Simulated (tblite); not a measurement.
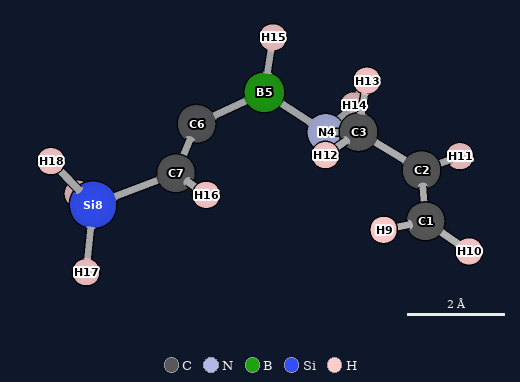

The starting structure (ball-and-stick view, seen at a tilt; atoms are numbered from 1 in the order of the input).

**C$_{5}$H$_{11}$BNSi: geometry relaxation**

System: C$_{5}$H$_{11}$BNSi, multiplicity 2.
Method: GFN2-xTB geometry optimisation, gas phase (tblite 0.8.0).

It belongs to a series of runs on one base structure; here: H added to sp C.

### What the program printed
```
step      E/eV     max force
  0    -599.05529    2.745
  1    -599.27208    2.187
  2    -599.44030    1.453
  3    -599.53127    0.979
  4    -599.60405    0.862
  5    -599.65440    0.738
  6    -599.70901    0.651
  7    -599.74543    0.592
  8    -599.78104    0.586
  9    -599.81019    0.477
 10    -599.83396    0.299
 11    -599.84684    0.190
 12    -599.85341    0.197
 13    -599.85825    0.172
 14    -599.86318    0.168
 15    -599.86824    0.191
 16    -599.87288    0.184
 17    -599.87710    0.217
 18    -599.88192    0.239
 19    -599.88882    0.240
 20    -599.89936    0.263
 21    -599.91599    0.307
 22    -599.95998    0.597
 23    -599.95424    1.076
 24    -600.02337    0.602
 25    -600.07855    0.529
 26    -600.20015    0.563
 27    -600.26113    0.886
 28    -600.30720    0.659
 29    -600.36650    0.595
 30    -600.42846    0.540
 31    -600.46665    0.569
 32    -600.51726    0.728
 33    -600.55214    0.485
 34    -600.58910    0.367
 35    -600.61334    0.424
 36    -600.64504    0.404
 37    -600.66613    0.368
 38    -600.68364    0.328
 39    -600.70601    0.311
 40    -600.73073    0.375
 41    -600.75305    0.431
 42    -600.76813    0.305
 43    -600.77944    0.276
 44    -600.78888    0.215
 45    -600.79642    0.204
 46    -600.80254    0.172
 47    -600.80875    0.199
 48    -600.81470    0.182
 49    -600.81984    0.220
 50    -600.82418    0.197
 51    -600.82820    0.172
 52    -600.83287    0.173
 53    -600.83730    0.126
 54    -600.84109    0.136
 55    -600.84519    0.155
 56    -600.85080    0.196
 57    -600.85847    0.202
 58    -600.86757    0.249
 59    -600.87647    0.213
 60    -600.88532    0.275
 61    -600.89440    0.288
 62    -600.90296    0.213
 63    -600.90979    0.206
 64    -600.91574    0.187
 65    -600.92228    0.232
 66    -600.93113    0.262
 67    -600.94020    0.230
 68    -600.94843    0.221
 69    -600.95450    0.213
 70    -600.95952    0.200
 71    -600.96273    0.119
 72    -600.96594    0.136
 73    -600.96873    0.145
 74    -600.97376    0.185
 75    -600.97856    0.160
 76    -600.98191    0.125
 77    -600.98384    0.130
 78    -600.98591    0.118
 79    -600.99004    0.148
 80    -600.99606    0.148
 81    -601.00128    0.169
 82    -601.00535    0.152
 83    -601.00912    0.131
 84    -601.01258    0.163
 85    -601.01577    0.146
 86    -601.01850    0.137
 87    -601.02056    0.106
 88    -601.02200    0.097
 89    -601.02314    0.097
 90    -601.02433    0.096
 91    -601.02608    0.100
 92    -601.02825    0.110
 93    -601.03068    0.106
 94    -601.03271    0.089
 95    -601.03405    0.074
 96    -601.03496    0.080
 97    -601.03600    0.092
 98    -601.03713    0.097
 99    -601.03804    0.068
100    -601.03859    0.058
101    -601.03900    0.065
102    -601.03937    0.057
103    -601.03978    0.055
104    -601.04036    0.060
105    -601.04086    0.068
106    -601.04175    0.074
107    -601.04270    0.070
108    -601.04370    0.076
109    -601.04464    0.078
110    -601.04558    0.090
111    -601.04630    0.059
112    -601.04678    0.053
113    -601.04712    0.038
114    -601.04749    0.049
115    -601.04789    0.057
116    -601.04829    0.051
117    -601.04857    0.036
118    -601.04874    0.032
119    -601.04889    0.030
120    -601.04906    0.026
121    -601.04923    0.028
122    -601.04939    0.033
123    -601.04962    0.034
124    -601.04998    0.047
125    -601.05055    0.058
126    -601.05123    0.051
127    -601.05174    0.044
128    -601.05204    0.031
129    -601.05228    0.037
130    -601.05254    0.038
131    -601.05279    0.039
132    -601.05301    0.034
133    -601.05319    0.034
134    -601.05338    0.035
135    -601.05359    0.034
136    -601.05381    0.035
137    -601.05405    0.038
138    -601.05434    0.047
139    -601.05471    0.053
140    -601.05521    0.075
141    -601.05583    0.089
142    -601.05649    0.070
143    -601.05715    0.059
144    -601.05782    0.063
145    -601.05846    0.055
146    -601.05906    0.087
147    -601.05961    0.060
148    -601.06022    0.052
149    -601.06072    0.049
150    -601.06110    0.057
151    -601.06171    0.068
152    -601.06241    0.079
153    -601.06318    0.077
154    -601.06389    0.070
155    -601.06444    0.065
156    -601.06505    0.058
157    -601.06558    0.050
158    -601.06608    0.051
159    -601.06671    0.053
160    -601.06752    0.065
161    -601.06812    0.071
162    -601.06874    0.075
163    -601.06918    0.099
164    -601.06978    0.079
165    -601.07063    0.067
166    -601.07283    0.139
167    -601.07424    0.098
168    -601.07603    0.089
169    -601.07706    0.100
170    -601.07830    0.214
171    -601.08005    0.208
172    -601.08316    0.193
173    -601.08163    0.641
174    -601.08840    0.122
175    -601.09004    0.080
176    -601.09213    0.207
177    -601.09337    0.068
178    -601.09409    0.052
179    -601.09496    0.083
180    -601.09537    0.080
181    -601.09607    0.059
182    -601.09726    0.060
183    -601.09785    0.046
184    -601.09824    0.077
185    -601.09856    0.057
186    -601.09878    0.073
187    -601.09899    0.043
188    -601.09928    0.047
189    -601.09997    0.074
190    -601.10055    0.054
191    -601.10169    0.057
192    -601.10256    0.050
193    -601.10291    0.126
194    -601.10311    0.137
195    -601.10396    0.044
196    -601.10426    0.041
197    -601.10458    0.078
198    -601.10492    0.033
199    -601.10512    0.038
200    -601.10532    0.037
201    -601.10542    0.023
202    -601.10551    0.035
203    -601.10560    0.022
204    -601.10568    0.017
205    -601.10574    0.014
206    -601.10581    0.018
207    -601.10585    0.020
208    -601.10589    0.025
209    -601.10593    0.017
210    -601.10597    0.011
211    -601.10600    0.010
```

### Trajectory as extended XYZ (Å, eV, eV/Å), 6 of the 212 frames kept, from step=0 to step=211
```
19
Properties=species:S:1:pos:R:3:forces:R:3 step=0 energy=-599.05529
C    -3.1347    1.3808    0.0918   -0.2550  -1.1410  -0.6320
C    -2.9115    0.1114   -0.2820    0.6130   1.3070   1.3090
C    -1.6864   -0.5419    0.3455   -0.3790  -0.4110  -0.7490
N    -0.7444   -0.9523   -0.7008    0.8120  -1.3650   0.2650
B     0.4135   -1.5883    0.0744    0.5940  -0.1050  -0.9080
C     1.8309   -0.9633    0.0286   -2.2880   1.3270   0.7330
C     2.1243    0.2626    0.4360   -0.2740  -1.5350  -0.7190
Si    3.8757    0.8538    0.3330    0.9850  -0.3920   0.1560
H    -2.4192    1.7970    0.7957   -0.6020   0.3860  -0.2980
H    -3.9958    1.9344   -0.2912    0.5700  -0.0310   0.3640
H    -3.5518   -0.4217   -0.9659    0.2100  -0.1080   0.0520
H    -1.1593    0.1810    0.9941   -0.3460  -0.3570  -0.1820
H    -1.9489   -1.4532    0.9245   -0.3210   0.4620   0.2380
H    -1.1946   -1.7249   -1.2426    0.3980   0.9770   0.2700
H     0.1379   -2.5635    0.6967    0.2910   0.1990   0.0460
H     1.3657    0.9117    0.8438   -0.0260   0.1420   0.1880
H     3.9815    2.2973    0.2321   -0.0130   0.2190   0.0250
H     4.5251    0.3156    1.5561   -0.0110   0.2780  -0.1690
H     4.4822    0.1730   -0.8166    0.0400   0.1490   0.0110
19
Properties=species:S:1:pos:R:3:forces:R:3 step=42 energy=-600.76813
C    -3.2429    1.3867   -0.1206    0.0560   0.0150  -0.0490
C    -2.8639    0.1614   -0.4211   -0.0150  -0.1350   0.0710
C    -1.9774   -0.6603    0.4690    0.1830  -0.1520  -0.0210
N    -0.9093   -1.3670   -0.2046    0.2020   0.1010  -0.2050
B     0.4889   -1.3342   -0.0488    0.0770   0.0530   0.0930
C     1.2992   -0.3288    0.6856   -0.0800  -0.0090  -0.0030
C     2.2958    0.4042    1.0610   -0.2500   0.0900   0.1120
Si    3.9319    0.7221    0.1385   -0.0460   0.0300   0.1310
H    -2.8664    1.8750    0.7614   -0.0710   0.1210   0.0070
H    -3.9267    1.9310   -0.7462   -0.0090   0.1250   0.0210
H    -3.2544   -0.3258   -1.3018    0.0670  -0.1020  -0.0990
H    -1.5559   -0.0176    1.2428    0.1110  -0.0380   0.0240
H    -2.6104   -1.4251    0.9536   -0.0470   0.1260   0.0830
H    -1.2581   -2.0442   -0.8646   -0.1510  -0.0730   0.0330
H     1.1027   -2.2415   -0.5046   -0.1070  -0.0270   0.0050
H     2.3038    0.8885    2.0398    0.0430  -0.1530   0.0170
H     4.0574    2.1398   -0.2109   -0.0010  -0.0080  -0.0390
H     4.9455    0.3882    1.1547    0.0200   0.0180  -0.1370
H     4.0306   -0.1431   -1.0300    0.0190   0.0170  -0.0440
19
Properties=species:S:1:pos:R:3:forces:R:3 step=84 energy=-601.01258
C    -3.0619    1.4787   -0.2293   -0.0130  -0.0210  -0.0500
C    -2.5559    0.2834   -0.4646    0.0120  -0.0340   0.0020
C    -1.5162   -0.3645    0.3998    0.1050   0.0270  -0.0130
N    -0.8430   -1.4713   -0.2312    0.0250  -0.0510   0.0130
B     0.5052   -1.8402   -0.0476   -0.0750  -0.0240   0.0070
C     1.3849   -0.9679    0.7526   -0.0280   0.0000  -0.0230
C     2.1998   -0.1167    1.2705    0.1020  -0.0140  -0.0290
Si    3.3877    0.9259    0.1996   -0.0690   0.1120   0.0960
H    -2.7184    2.0880    0.5898   -0.0210  -0.0080   0.0240
H    -3.8434    1.8905   -0.8406   -0.0210   0.0780  -0.0570
H    -2.8989   -0.3092   -1.3019   -0.0670  -0.0050  -0.0150
H    -0.7629    0.3727    0.6854    0.0580   0.0200   0.0600
H    -2.0108   -0.6946    1.3302   -0.0080  -0.0620   0.0030
H    -1.4672   -2.0795   -0.7370   -0.0520  -0.0170  -0.0160
H     0.8915   -2.8532   -0.5068   -0.0410   0.0240   0.0150
H     2.2735    0.0444    2.3421    0.1110   0.0110   0.0130
H     2.9168    2.3142    0.2683    0.0140   0.0270  -0.0210
H     4.7467    0.8681    0.7487   -0.0360  -0.0500   0.0240
H     3.3627    0.4407   -1.1749    0.0010  -0.0150  -0.0320
19
Properties=species:S:1:pos:R:3:forces:R:3 step=127 energy=-601.05174
C    -2.9838    1.5112   -0.3583    0.0210  -0.0060  -0.0170
C    -2.5203    0.2814   -0.4766    0.0110  -0.0210   0.0080
C    -1.5764   -0.3826    0.4886    0.0060   0.0070   0.0110
N    -0.9097   -1.5229   -0.0866    0.0000   0.0090  -0.0020
B     0.4561   -1.8514   -0.0124    0.0020   0.0130  -0.0310
C     1.4267   -0.9984    0.7010   -0.0160  -0.0100  -0.0130
C     2.3543   -0.2589    1.2013   -0.0050   0.0090   0.0430
Si    3.3207    1.0481    0.2060   -0.0150  -0.0050   0.0200
H    -2.6924    2.1583    0.4520    0.0320  -0.0180   0.0200
H    -3.6787    1.9267   -1.0673   -0.0100   0.0000  -0.0160
H    -2.8363   -0.3437   -1.3028   -0.0190   0.0230  -0.0100
H    -0.8186    0.3249    0.8350   -0.0060   0.0000   0.0030
H    -2.1617   -0.6976    1.3706   -0.0050   0.0010   0.0140
H    -1.5506   -2.1497   -0.5494    0.0060  -0.0150   0.0010
H     0.8178   -2.8485   -0.5224   -0.0160  -0.0180   0.0040
H     2.6457   -0.3201    2.2482    0.0180   0.0300  -0.0130
H     2.7466    2.3706    0.4849    0.0030  -0.0190  -0.0090
H     4.7151    1.0279    0.6585    0.0000  -0.0050   0.0070
H     3.2358    0.7338   -1.2170   -0.0090   0.0230  -0.0190
19
Properties=species:S:1:pos:R:3:forces:R:3 step=169 energy=-601.07706
C    -2.4889    1.5781   -0.4854    0.0300  -0.0900  -0.0020
C    -2.3950    0.2616   -0.4252   -0.0150   0.0980  -0.0090
C    -1.5697   -0.4979    0.5781   -0.0240   0.0230  -0.0270
N    -0.9604   -1.6734    0.0086    0.0130  -0.0050  -0.0170
B     0.4134   -1.9762   -0.0392   -0.0010   0.0020  -0.0240
C     1.4024   -1.0884    0.6067   -0.0140   0.0040   0.0230
C     2.2658   -0.2830    1.1223   -0.0040  -0.0120  -0.0040
Si    3.0133    1.2240    0.2276   -0.0340   0.0170  -0.0170
H    -1.9617    2.2236    0.1994    0.0210  -0.0590  -0.0250
H    -3.1018    2.0709   -1.2218   -0.0120  -0.0130   0.0230
H    -2.9490   -0.3551   -1.1249    0.0400   0.0210   0.0320
H    -0.7739    0.1351    0.9752   -0.0220   0.0410   0.0160
H    -2.2289   -0.7813    1.4160   -0.0140  -0.0330   0.0070
H    -1.6278   -2.3037   -0.4112   -0.0070   0.0400   0.0180
H     0.7344   -2.9703   -0.5809    0.0480   0.0190   0.0180
H     2.6309   -0.3957    2.1414    0.0080   0.0030   0.0120
H     2.5102    2.4467    0.8677   -0.0130  -0.0260   0.0200
H     4.4732    1.2004    0.3718   -0.0280  -0.0390  -0.0140
H     2.6037    1.1940   -1.1729    0.0280   0.0070  -0.0300
19
Properties=species:S:1:pos:R:3:forces:R:3 step=211 energy=-601.10600
C    -1.8701    1.4803   -0.6021   -0.0010  -0.0090   0.0000
C    -2.3078    0.2687   -0.3182    0.0030   0.0060   0.0030
C    -1.6684   -0.6394    0.6956    0.0040   0.0000   0.0000
N    -1.0141   -1.7527    0.0461    0.0000  -0.0060   0.0000
B     0.3738   -1.9624   -0.0593   -0.0020  -0.0010   0.0030
C     1.3167   -1.0664    0.6397   -0.0010   0.0010   0.0000
C     2.1367   -0.2008    1.1254    0.0030   0.0010  -0.0040
Si    2.6933    1.3699    0.2013   -0.0090  -0.0030  -0.0040
H    -1.0261    1.9081   -0.0859    0.0000   0.0040   0.0000
H    -2.3336    2.0946   -1.3562    0.0030   0.0010   0.0070
H    -3.1501   -0.1528   -0.8533    0.0080   0.0020  -0.0060
H    -0.9156   -0.0911    1.2649   -0.0010   0.0050   0.0050
H    -2.4383   -1.0100    1.3890   -0.0010  -0.0040  -0.0050
H    -1.6578   -2.3554   -0.4433   -0.0060  -0.0030  -0.0030
H     0.7571   -2.8853   -0.6795   -0.0010   0.0020   0.0020
H     2.5822   -0.2984    2.1131    0.0020   0.0040   0.0000
H     2.4524    2.5139    1.0901   -0.0050  -0.0030  -0.0060
H     4.1286    1.2721   -0.0773    0.0040   0.0010   0.0020
H     1.9313    1.5164   -1.0368    0.0010   0.0000   0.0050
```

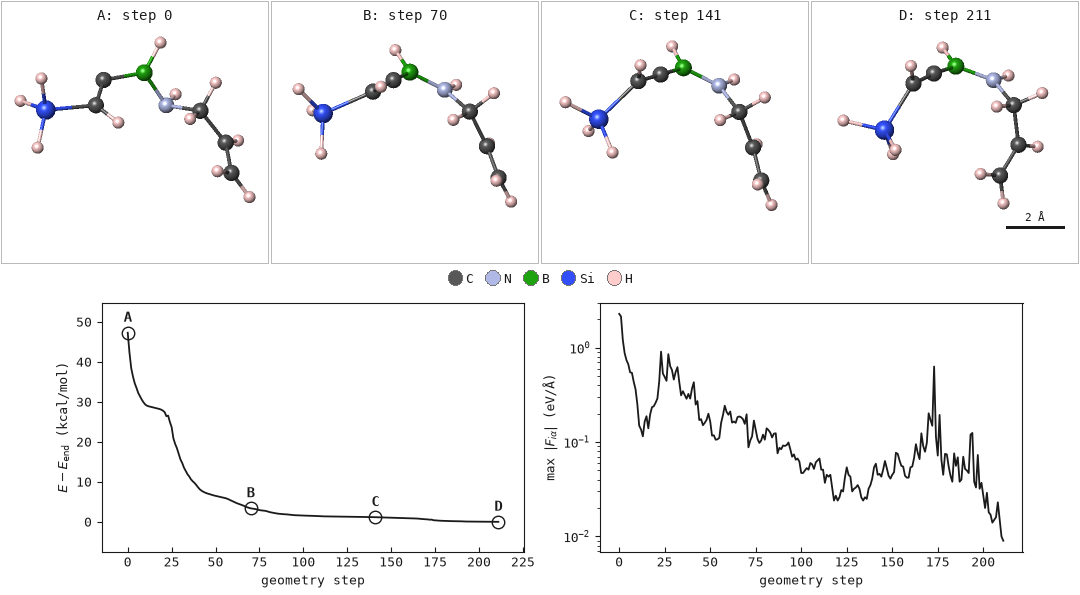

Frames of the relaxation (ball-and-stick view, seen at a tilt) above the curves, on which the letters mark them (steps are counted from 0).

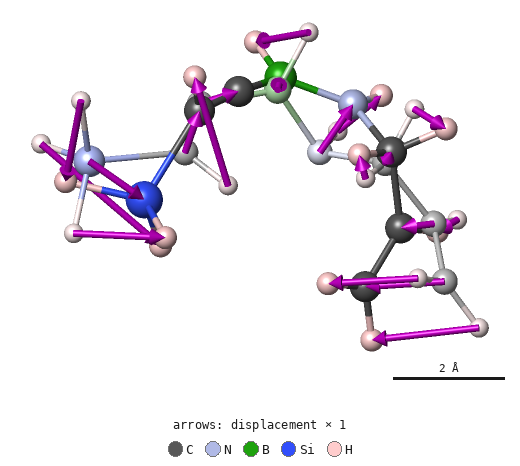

Start (faint) and end (solid) with the displacements as pink arrows, at true length (ball-and-stick view, seen at a tilt). The two geometries are laid on each other by the best rigid fit. The atom that moves furthest after the best rigid fit is H19 (2.86 Å). Largest moves by element: H 2.86 Å, C 1.45 Å, Si 1.23 Å, N 1.07 Å, B 0.44 Å. Among the contacts that change: N4–B5 1.532 → 1.408 Å, B5–C6 1.550 → 1.477 Å, C7–Si8 1.851 → 1.905 Å, C6–C7 1.325 → 1.287 Å. Among the angles that change: B5–C6–C7 124.5° → 173.3°, C3–N4–B5 103.9° → 126.5°, B5–N4–H14 106.3° → 120.3°. After 211 geometry steps the energy has fallen by 47.3 kcal/mol. The largest force component goes from 2.3 to 0.009 eV/Å. (Atoms are counted from 1 in the order of the input.)

This output came from the following input.

### Input
```
{"job": {"kind": "relax", "xc": "GFN2-xTB", "basis": "xTB"}, "charge": 0, "multiplicity": 2}
C     -3.134700     1.380800     0.091800
C     -2.911500     0.111400    -0.282000
C     -1.686400    -0.541900     0.345500
N     -0.744400    -0.952300    -0.700800
B      0.413500    -1.588300     0.074400
C      1.830900    -0.963300     0.028600
C      2.124300     0.262600     0.436000
Si     3.875700     0.853800     0.333000
H     -2.419200     1.797000     0.795700
H     -3.995800     1.934400    -0.291200
H     -3.551800    -0.421700    -0.965900
H     -1.159300     0.181000     0.994100
H     -1.948900    -1.453200     0.924500
H     -1.194600    -1.724900    -1.242600
H      0.137900    -2.563500     0.696700
H      1.365700     0.911700     0.843800
H      3.981500     2.297300     0.232100
H      4.525100     0.315600     1.556100
H      4.482200     0.173000    -0.816600
```

The first line tells a small driver script what to run in tblite; the rest is the geometry in Å.

Launch command:
```bash
OMP_NUM_THREADS=1 python <driver script> task.json out
```

### Results in brief

```json
{"quantity": "outcome", "value": "converged"}
{"quantity": "total energy", "value": "−601.1060 eV"}
{"quantity": "hardware", "value": "1 CPU thread, shared host"}
{"quantity": "wall time", "value": "1.5 s"}
{"quantity": "peak memory", "value": "0.18 GiB"}
```

Hardware: one thread of Arm Neoverse V2. The machine was shared with other jobs.
